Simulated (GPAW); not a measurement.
# Near-edge structure at the N K edge of wurtzite (GaN)₁₋ₓ(InN)ₓ at x = 0.25

What does the N K edge look like in wurtzite (GaN)₁₋ₓ(InN)ₓ at x = 0.25?

Main program and level: GPAW 26.7.0; X-ray absorption from dipole matrix elements to empty bands, plane-wave PAW LDA.

### 1. Set-up

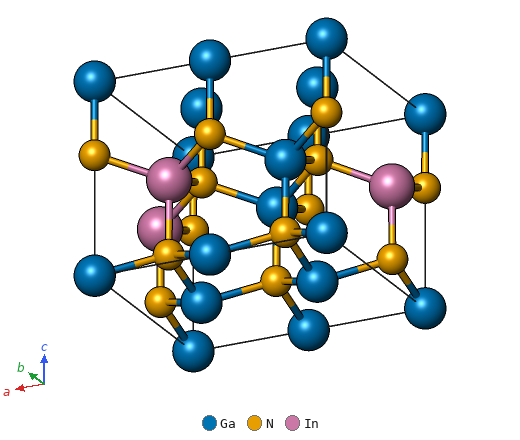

The cell as given, from a free direction (gallium blue, nitrogen orange, indium pink). Some periodic images of atoms are drawn too.

The cell holds 16 atoms: 6 Ga, 8 N and 2 In. Cell: a = 6.556 Å, b = 5.678 Å, c = 5.314 Å, α = 90.0°, β = 90.0°, γ = 90.0°. 16-atom wurtzite cell, 2 of 8 Ga sites taken by In at random, lattice constants typed for the ends and interpolated (Vegard).

Coordinates:

```xyz
16
Lattice="6.5560 0.0000 0.0000 0.0000 5.6777 0.0000 0.0000 0.0000 5.3145" Properties=species:S:1:pos:R:3 pbc="T T T"
Ga    6.5472    0.0132    0.0050
N     6.5540    1.8904    0.6685
In    0.0112    1.8889    2.6622
N     6.5542    0.0079    3.3067
Ga    1.6462    2.8565    5.3118
N     1.6270    4.7451    0.6574
Ga    1.6341    4.7117    2.6523
N     1.6480    2.8357    3.3354
Ga    3.2956    5.6741    0.0078
N     3.2768    1.9076    0.6496
Ga    3.2618    1.8832    2.6661
N     3.2988    5.6754    3.3087
Ga    4.9180    2.8642    0.0036
N     4.9355    4.7188    0.6477
In    4.9181    4.7205    2.6819
N     4.9159    2.8481    3.3007
```

### 2. Relaxation

The cell was built by hand, so its atoms are relaxed first: near-edge features follow bond lengths closely.

relax.py reads:

```python
import numpy as np
from ase import Atoms
from ase.parallel import parprint, paropen
from gpaw import GPAW, PW, FermiDirac, Mixer, MixerDif, setup_paths
from ase.optimize import BFGS

atoms = Atoms('GaNInNGaNGaNGaNGaNGaNInN',
    cell=[[6.556, 0, 0],
     [0, 5.677663, 0],
     [0, 0, 5.3145]],
    scaled_positions=[[0.998653, 0.002333, 0.000943],
     [0.999697, 0.332957, 0.125791],
     [0.001706, 0.332697, 0.500933],
     [0.99973, 0.001389, 0.622212],
     [0.251104, 0.50311, 0.999493],
     [0.248175, 0.835745, 0.123703],
     [0.24926, 0.829873, 0.49906],
     [0.251368, 0.49945, 0.62761],
     [0.502686, 0.999366, 0.001472],
     [0.499817, 0.335979, 0.12224],
     [0.497534, 0.331686, 0.501657],
     [0.503172, 0.999605, 0.622575],
     [0.75015, 0.504471, 0.000673],
     [0.752826, 0.831122, 0.121873],
     [0.750172, 0.831413, 0.504629],
     [0.749826, 0.501626, 0.621067]],
    pbc=True)
atoms.calc = GPAW(legacy_gpaw=True, mode=PW(500, force_complex_dtype=True), xc='LDA', setups={},
    kpts={'size': (3, 3, 3), 'gamma': True}, occupations=FermiDirac(0.08),
    charge=0, mixer=Mixer(0.1, 5, 50), maxiter=150,
    convergence={'density': 0.0001, 'eigenstates': 1e-6}, txt='relax.txt')
steps = []
opt = BFGS(atoms, logfile='-')
opt.attach(lambda: steps.append([atoms.get_potential_energy(), float(np.linalg.norm(atoms.get_forces(), axis=1).max())]))
done = opt.run(fmax=0.05, steps=30)
out = dict(done=bool(done), steps=steps, frac=atoms.get_scaled_positions().tolist())
import json
with paropen('out.json', 'w') as f:
    json.dump(out, f)
```

Launch:

```
OMP_NUM_THREADS=1 mpirun -n 4 gpaw python relax.py
```

Numbers of over 12 decimals in the logs are rounded to 6 here.

Output:

```text
Input parameters:
  convergence: {density: 0.0001,
                eigenstates: 1e-06}
  kpts: {gamma: True,
         size: (3, 3, 3)}
  maxiter: 150
  mixer: {backend: pulay,
          beta: 0.1,
          method: separate,
          nmaxold: 5,
          weight: 50}
  mode: {ecut: 500.0,
         force_complex_dtype: True,
         name: pw}
  occupations: {fixmagmom: False,
                name: fermi-dirac,
[...]
Forces in eV/Ang:
[...]
14 In   -0.02062    0.00322    0.01134
 15 N     0.01368    0.01000   -0.00559
Step     Time          Energy          fmax
BFGS:    0 02:13:33     -102.009467        3.379777
BFGS:    1 02:13:43     -102.635406        2.220340
BFGS:    2 02:13:54     -103.178764        0.528028
BFGS:    3 02:14:02     -103.213987        0.393629
[...]
BFGS:   10 02:14:51     -103.257830        0.051702
BFGS:   11 02:14:57     -103.258282        0.042657
[key lines of the parts left out:]
Converged after 6 iterations.
Dipole moment: (-9.819198, 5.347780, -8.008007) |e|*Ang
Free energy:   -103.258282
Fermi level: 6.84074
```

Run time: 1.8 min. Hardware: 4 MPI ranks of INTEL XEON PLATINUM 8581C at 2.30GHz (Emerald Rapids), shared host; peak memory 0.31 GiB; 7 min of CPU time.

In 11 steps the energy fell by 1249 meV (energies extrapolated to zero smearing) and the largest force to 0.043 eV/Å. Atom 12 (N; the text counts from 1, the script from 0) is among those that moved most, by 0.16 Å.

### 3. The field without a hole

A plain self-consistent run shows whether there is a gap, which decides the set-up of the core-hole run.

scf.py reads:

```python
import numpy as np
from ase import Atoms
from ase.parallel import parprint, paropen
from gpaw import GPAW, PW, FermiDirac, Mixer, MixerDif, setup_paths
from gpaw.test import gen
setup_paths.insert(0, '.')
gen('N', name='nch1s', xcname='LDA', corehole=(1, 0, 0), write_xml=True)
from gpaw.mpi import world
world.barrier()

atoms = Atoms('GaNInNGaNGaNGaNGaNGaNInN',
    cell=[[6.556, 0, 0],
     [0, 5.677663, 0],
     [0, 0, 5.3145]],
    scaled_positions=[[0.0048604, 0.9959135, 0.999739],
     [0.0023072, 0.3340881, 0.0990402],
     [0.0068496, 0.332908, 0.5019253],
     [0.0146742, 0.9846891, 0.6343463],
     [0.2550297, 0.5050854, 0.0014165],
     [0.2524386, 0.8336412, 0.1300411],
     [0.2557548, 0.8342755, 0.5025995],
     [0.2661809, 0.5147329, 0.6328695],
     [0.4955849, 0.0052752, 0.0014349],
     [0.4982865, 0.3337797, 0.1301004],
     [0.4951579, 0.3343255, 0.5025804],
     [0.4845318, 0.0147972, 0.6329217],
     [0.7458253, 0.4959355, 0.9997229],
     [0.7481755, 0.8341572, 0.0991467],
     [0.7439792, 0.833003, 0.5018525],
     [0.7362555, 0.484749, 0.6343451]],
    pbc=True)
atoms.calc = calc = GPAW(legacy_gpaw=True, mode=PW(500, force_complex_dtype=True), xc='LDA', setups={1: 'nch1s'},
    kpts={'size': (3, 4, 4), 'gamma': True}, occupations=FermiDirac(0.05),
    charge=0, mixer=Mixer(0.1, 5, 50), maxiter=150,
    convergence={'density': 0.0001, 'eigenstates': 1e-6}, txt='scf.txt')
energy = atoms.get_potential_energy() + calc.get_reference_energy()
ef = calc.get_fermi_level()
out = dict(energy=energy, fermi=ef, forces=atoms.get_forces().tolist())
parprint(f'all-electron energy {energy:.4f} eV, Fermi level {ef:.4f} eV')
ev = np.array([[calc.get_eigenvalues(k, s) for k in range(len(calc.get_ibz_k_points()))] for s in range(calc.get_number_of_spins())])
out['homo'], out['lumo'], out['counts'] = ev[ev < ef].max(), ev[ev > ef].min(), sorted(set((ev < ef).sum((0, 2)).tolist()))
out['filled'] = (ev[:, 0] < ef).sum(1).tolist()
import json
with paropen('out.json', 'w') as f:
    json.dump(out, f)
```

Launch:

```
OMP_NUM_THREADS=1 mpirun -n 4 gpaw python scf.py
```

Output:

```text
Input parameters:
  convergence: {density: 0.0001,
                eigenstates: 1e-06}
  kpts: {gamma: True,
         size: (3, 4, 4)}
  maxiter: 150
  mixer: {backend: pulay,
          beta: 0.1,
          method: separate,
          nmaxold: 5,
          weight: 50}
  mode: {ecut: 500.0,
         force_complex_dtype: True,
         name: pw}
  occupations: {fixmagmom: False,
                name: fermi-dirac,
                width: 0.05}
  setups: {1: nch1s}

Initialize ...

[... PAW data sets ...]

Reference energy: -648283.913009  # eV

Spin-paired calculation

[... convergence settings ...]
Symmetries present (total): 1
  [... symmetry matrices ...]

48 k-points: 3 x 4 x 4 Monkhorst-Pack grid + [0.000000,1/8,1/8]
26 k-points in the irreducible part of the Brillouin zone
       k-points in crystal coordinates                weights
   0:     0.00000000    0.00000000    0.00000000          1/48
   1:     0.00000000    0.00000000    0.25000000          2/48
   2:     0.00000000    0.00000000    0.50000000          1/48
   3:     0.00000000    0.25000000   -0.25000000          2/48
   4:     0.00000000    0.25000000    0.00000000          2/48
   5:     0.00000000    0.25000000    0.25000000          2/48
   6:     0.00000000    0.25000000    0.50000000          2/48
   7:     0.00000000    0.50000000    0.00000000          1/48
   8:     0.00000000    0.50000000    0.25000000          2/48
   9:     0.00000000    0.50000000    0.50000000          1/48
          ...
  25:     0.33333333    0.50000000    0.50000000          2/48

Wave functions: Plane wave expansion
  Cutoff energy: 500.000 eV
  Number of coefficients (min, max): 5001, 5056
  Pulay-stress correction: 0.000000 eV/Ang^3 (de/decut=0.000000)
  Using FFTW library
  Wavefunction extrapolation:
    Improved wavefunction reuse through dual PAW basis

Occupation numbers: Fermi-Dirac:
  width: 0.0500  # eV

Eigensolver
   Davidson(niter=2)

Densities:
  Coarse grid: 35*30*28 grid
  Fine grid: 70*60*56 grid
  Total Charge: 0.000000

Density mixing:
  Method: separate
  Backend: pulay
  Linear mixing parameter: 0.1
  old densities: 5
  Width of damping distribution: 1.1
  Damping of long wavelength oscillations: 50

[... Hamiltonian set-up ...]
Number of atoms: 16
Number of atomic orbitals: 74
Number of bands in calculation: 55
Number of valence electrons: 84
Bands to converge: occupied

... initialized

Initializing position-dependent things.

Density initialized from atomic densities
Creating initial wave functions:
  55 bands from LCAO basis set

    Ga--------------.
   /|               |
  / |         Ga    |
 *  N               |
 |  |  NGa    NIn   |
 |In|     Ga        |
 |  |    N          |
 |  .---N------N----.
 |N/   Ga N        /
 |/               /
 *-------Ga------*

Atomic positions and initial magnetic moments

Positions:
   0 Ga     0.031865    5.654461    5.313113    ( 0.0000,  0.0000,  0.0000)
   1 N      0.015126    1.896840    0.526349    ( 0.0000,  0.0000,  0.0000)
   2 In     0.044906    1.890139    2.667482    ( 0.0000,  0.0000,  0.0000)
   3 N      0.096204    5.590733    3.371233    ( 0.0000,  0.0000,  0.0000)
   4 Ga     1.671975    2.867705    0.007528    ( 0.0000,  0.0000,  0.0000)
   5 N      1.654987    4.733134    0.691103    ( 0.0000,  0.0000,  0.0000)
   6 Ga     1.676728    4.736735    2.671065    ( 0.0000,  0.0000,  0.0000)
[...]
13 N      4.905039    4.736063    0.526915    ( 0.0000,  0.0000,  0.0000)
  14 In     4.877528    4.729510    2.667095    ( 0.0000,  0.0000,  0.0000)
  15 N      4.826891    2.752241    3.371227    ( 0.0000,  0.0000,  0.0000)

Unit cell:
           periodic     x           y           z      points  spacing
  1. axis:    yes    6.556000    0.000000    0.000000    35     0.1873
  2. axis:    yes    0.000000    5.677663    0.000000    30     0.1893
  3. axis:    yes    0.000000    0.000000    5.314500    28     0.1898

  Lengths:   6.556000   5.677663   5.314500
  Angles:   90.000000  90.000000  90.000000

Effective grid spacing dv^(1/3) = 0.1888

iter:   1  -116.569413
iter:   2  -109.970990   -1.05  -0.68
iter:   3  -103.606529   -0.41  -0.80
iter:   4  -103.488705   -1.42  -1.24
iter:   5  -103.314161   -2.34  -1.58
iter:   6  -103.305631   -3.32  -2.41
iter:   7  -103.305045c  -3.90  -2.66
iter:   8  -103.306152c  -3.85  -2.77
iter:   9  -103.305147c  -3.78  -2.88
iter:  10  -103.304638c  -4.90  -3.06
iter:  11  -103.304552c  -4.92  -3.38
iter:  12  -103.304518c  -5.42  -3.57
iter:  13  -103.304506c  -6.42c -3.90
iter:  14  -103.304504c  -7.25c -4.07c

Converged after 14 iterations.

Dipole moment: (-9.821265, 5.349920, -8.010664) |e|*Ang

Energy contributions relative to reference atoms: (reference = -648283.913009)

Kinetic:       +210.066285
Potential:     -179.953767
External:        +0.000000
XC:            -133.271146
Entropy (-ST):   -0.000001
Local:           -0.145875
SIC:             +0.000000
--------------------------
Free energy:   -103.304505
Extrapolated:  -103.304504

Showing only first 2 kpts
 Kpt  Band  Eigenvalues  Occupancy
  0    40      6.23822    1.99998
  0    41      6.25640    1.99998
  0    42      7.34922    0.00005
  0    43      9.85561    0.00000

  1    40      6.10035    2.00000
  1    41      6.12102    2.00000
  1    42      8.60419    0.00000
  1    43      9.93965    0.00000

Fermi level: 6.82198

Gap: 1.093 eV
Transition (v -> c):
  (s=0, k=0, n=41, [0.00, 0.00, 0.00]) -> (s=0, k=0, n=42, [0.00, 0.00, 0.00])
No difference between direct/indirect transitions

Forces in eV/Ang:
  0 Ga    0.00027   -0.00219    0.04465
  1 N    -0.01181   -0.01593    0.01151
  2 In    0.01806    0.00533   -0.00312
  3 N    -0.02130    0.00955   -0.00696
  4 Ga    0.00742   -0.00038    0.01045
  5 N    -0.02710    0.01044    0.02463
  6 Ga   -0.00673   -0.00933   -0.01940
[...]
13 N     0.01338   -0.01724   -0.00133
 14 In   -0.02022    0.00430    0.00804
 15 N     0.02233    0.01103   -0.00975
Scalar-relativistic atomic LDA calculation for N (Nitrogen, Z=7)
Core hole in 1s state (1s occupation: 2.0)
300 radial gridpoints.
|------------------------------------------------|
|------------------------------------------------|
[... the atom generator's iteration count ...]

Energy contributions:
-------------------------
Kinetic:      +53.816217
XC:            -6.142385
Potential:   -101.727472
-------------------------
Total:        -54.053639

state      eigenvalue         ekin         rmax
-----------------------------------------------
1s^2.0 :   -14.019608    21.782698        0.149
2s^2.0 :    -0.676924     2.368146        1.016
2p^3.0 :    -0.265967     1.838177        0.965
-----------------------------------------------
(units: Bohr and Hartree)

Generating PAW setup
Kinetic energy of the core from tauc = 43.592016
Cutoffs:
rc(s)=1.140
rc(p)=1.000
rc(d)=1.090
rc(vbar)=1.120
rc(comp)=1.090
rc(nct)=1.140

Kinetic energy of the core states: 43.565395
Charge: 0.0
Core electrons: 2.0
Valence electrons: 5.0
Pseudo-core charge: 0.013034
Shape function alpha=8.417
Pseudo-electron charge 5.012684
state    eigenvalue         norm
--------------------------------
2s(2) :    -0.676924     1.071713
*s    :     0.323076
2p(3) :    -0.265967     0.952074
*p    :     0.734033
*d    :     0.000000
--------------------------------

Diagonalizing with gridspacing h=0.050

state   all-electron     PAW
-------------------------------
2s:      -0.676924    -0.677975
2p:      -0.265967    -0.268121
*d:                    0.048644
*f:                    0.076426
-------------------------------
all-electron energy -648387.2175 eV, Fermi level 6.8220 eV
```

Wall time 28 s (4 MPI ranks); peak memory 0.32 GiB.

The mesh shows a gap of 1.09 eV. The excited electron is kept all the same, so that all members of the series, with or without a gap, are treated alike.

### 4. Reference energy of the cell

The photon energy needs a difference of total energies, so the cell and mesh of the coming hole run are first run without a hole.

Edit scf.py of step 3 so:

```diff
@@ -32,3 +32,3 @@
 atoms.calc = calc = GPAW(legacy_gpaw=True, mode=PW(500, force_complex_dtype=True), xc='LDA', setups={1: 'nch1s'},
-    kpts={'size': (3, 4, 4), 'gamma': True}, occupations=FermiDirac(0.05),
+    kpts={'size': (3, 3, 3), 'gamma': True}, occupations=FermiDirac(0.02),
     charge=0, mixer=Mixer(0.1, 5, 50), maxiter=150,
```

Output:

```text
Input parameters:
  convergence: {density: 0.0001,
                eigenstates: 1e-06}
  kpts: {gamma: True,
         size: (3, 3, 3)}
  maxiter: 150
  mixer: {backend: pulay,
          beta: 0.1,
          method: separate,
          nmaxold: 5,
          weight: 50}
  mode: {ecut: 500.0,
         force_complex_dtype: True,
         name: pw}
  occupations: {fixmagmom: False,
                name: fermi-dirac,
[...]
2s(2) :    -0.676924     1.071713
*s    :     0.323076
2p(3) :    -0.265967     0.952074
*p    :     0.734033
*d    :     0.000000
--------------------------------

Diagonalizing with gridspacing h=0.050

state   all-electron     PAW
-------------------------------
2s:      -0.676924    -0.677975
2p:      -0.265967    -0.268121
*d:                    0.048644
*f:                    0.076426
-------------------------------
all-electron energy -648387.1713 eV, Fermi level 6.8291 eV
[key lines of the parts left out:]
Converged after 14 iterations.
Dipole moment: (-9.820435, 5.347996, -8.007368) |e|*Ang
Free energy:   -103.258261
Fermi level: 6.82912
```

Elapsed: 17 s, on 4 MPI ranks; peak memory 0.29 GiB; 69 s of CPU time.

Reference energy: -648387.171 eV with the cores included.

(Part 1 of 3 ends here.)

[Banner, clock and machine lines of the logs are left out without a mark of their own.]

[Logs are printed without paths, hosts, clocks, repeated set-up lines and the standing remarks that a program may print on its own settings, such as how far it seeks lower states.]

[Hosts, paths, dates, database ids (printed as entryN), source tags and the programs' standing remarks are cut or masked in the printed files.]

[Lists of maxima count a maximum above −3 eV only where it reaches 4 % of the highest in the window and stands out from its surroundings by 2 % of it (1.5 % where it reaches 55 %); shoulders and weaker maxima are passed over, and of the rest the first, up to two pre-edge ones and the few strongest are named.]
